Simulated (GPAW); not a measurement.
Two runs on GaS (GaSe-type monolayer).

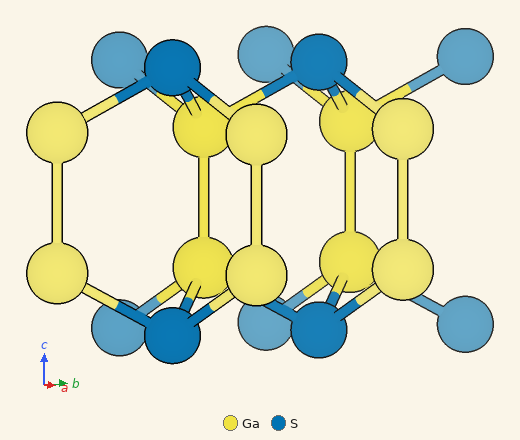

The structure (gallium yellow, sulfur blue). 1×2×1 cells are drawn. Some periodic images of atoms are drawn too.

The cell holds 4 atoms: 2 Ga and 2 S. Cell: a = 3.550 Å, b = 3.550 Å, c = 15.300 Å, α = 90.0°, β = 90.0°, γ = 120.0°. Vacuum lies along c.

```xyz
4
Lattice="3.5497 0.0000 0.0000 -1.7748 3.0741 0.0000 0.0000 0.0000 15.3000" Properties=species:S:1:pos:R:3
Ga    0.0000    2.0494    8.8600
Ga    0.0000    2.0494    6.4400
S     1.7748    1.0247    9.9541
S     1.7748    1.0247    5.3459
```

The structure was relaxed with LDA. The runs that relaxed it are not among those shown.

The first (GPAW, one-shot HSE06 on LDA, PAW, 9×9×1 mesh, static) moved the gap on the mesh from 2.49 eV to 3.42 eV.

What gap does the second give (GPAW, G0W0 on LDA, extrapolated in the cutoff, PAW, 9×9×1 mesh, screening to 80 eV, full frequency, Hilbert transform)?

4.14 eV, that is +0.72 eV from the first. The hybrid holds a fixed share of exchange, while G0W0 computes the screening of this system.

These stock PAW sets were not made for GW; the filled d or f shell of Ga lies in the frozen core, which bears on start and correction.

In the G0W0, extrapolated in the cutoff run levels were corrected at 3 k points alone, so a gap called «on the mesh» is the least over those, and an edge elsewhere would be missed.

Measured cost of this study's runs, whether or not they are used above (GPAW, GaS, 4 atoms, cutoff 450 eV), on shared hosts:

| run | level | k-mesh | bands | screening cutoff | frequencies | hardware | wall time |
| --- | --- | --- | --- | --- | --- | --- | --- |
| SCF | LDA | 12×12×1 | – | – | – | 16 MPI ranks of AMD EPYC 7R43 (Zen 3) | 11 s |
| states at fixed density | LDA | 9×9×1 | 281 | – | – | 12 MPI ranks of AMD EPYC 7R43 (Zen 3) | 55 s |
| hybrid levels | HSE06 on LDA | 9×9×1 | – | – | – | 16 MPI ranks of AMD EPYC 7R43 (Zen 3) | 7.2 s |
| G0W0 | LDA | 9×9×1 | – | 80 eV | full frequency | 16 MPI ranks of AMD EPYC 7R43 (Zen 3) | 6 min |

Each time is that of one step. Some steps read the files of earlier runs, which need not all be listed here.

[Paths, hosts, dates, memory and timing lines, banners, echoed tables and standing remarks are left out of the program output.]

[Logs are printed without paths, hosts, clocks, repeated set-up lines and the standing remarks that a program may print on its own settings, such as how far it seeks lower states.]

[Runs of the session that timed out or met a known fault of the program may be left out.]

[Hosts, paths, dates, database ids (printed as entryN), source tags and the programs' standing remarks are cut or masked in the printed files.]
